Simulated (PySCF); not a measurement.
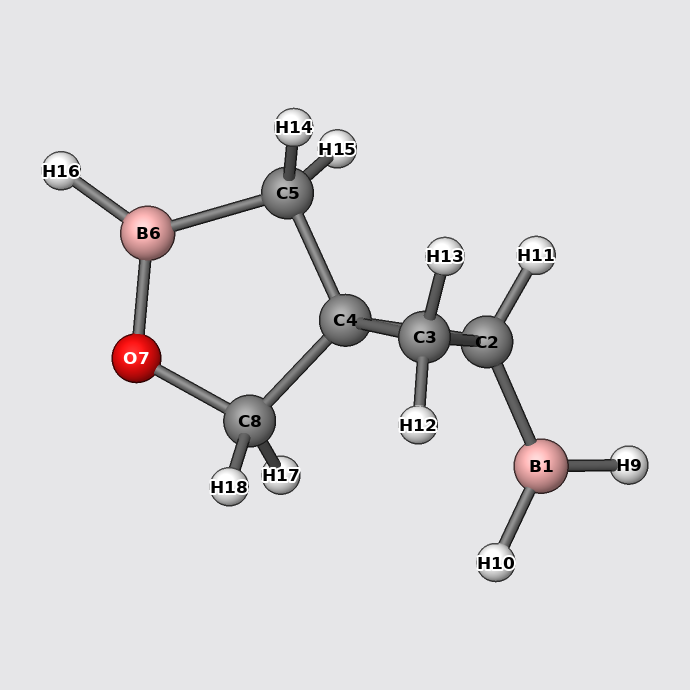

The questions are on ESP-fitted charges. Computed geometry: GFN2-xTB optimisation. No frequency run is at hand to confirm it as a minimum. Properties computed with PBE0/pcSseg-1, gas phase (PySCF 2.14.0).

Give the ESP-fitted charges atom by atom.

```json
{"atom": "B1", "value (e)": "0.31"}
{"atom": "C2", "value (e)": "−0.22"}
{"atom": "C3", "value (e)": "−0.33"}
{"atom": "C4", "value (e)": "0.33"}
{"atom": "C5", "value (e)": "−0.56"}
{"atom": "B6", "value (e)": "0.50"}
{"atom": "O7", "value (e)": "−0.43"}
{"atom": "C8", "value (e)": "0.09"}
{"atom": "H9", "value (e)": "−0.14"}
{"atom": "H10", "value (e)": "−0.14"}
{"atom": "H11", "value (e)": "0.08"}
{"atom": "H12", "value (e)": "0.11"}
{"atom": "H13", "value (e)": "0.14"}
{"atom": "H14", "value (e)": "0.14"}
{"atom": "H15", "value (e)": "0.13"}
{"atom": "H16", "value (e)": "−0.14"}
{"atom": "H17", "value (e)": "0.06"}
{"atom": "H18", "value (e)": "0.06"}
```

The geometry is semi-empirical. Around B such bond lengths and angles can be off by a tenth of an ångström or more and by several degrees, and values that hang on the shape move with them.

The PBE0/pcSseg-1 NMR shielding run behind this (18 atoms in its input) took 50 s of wall time on one thread of Arm Neoverse N1, with a peak memory of 0.84 GiB. The host was shared, so the time is rough.
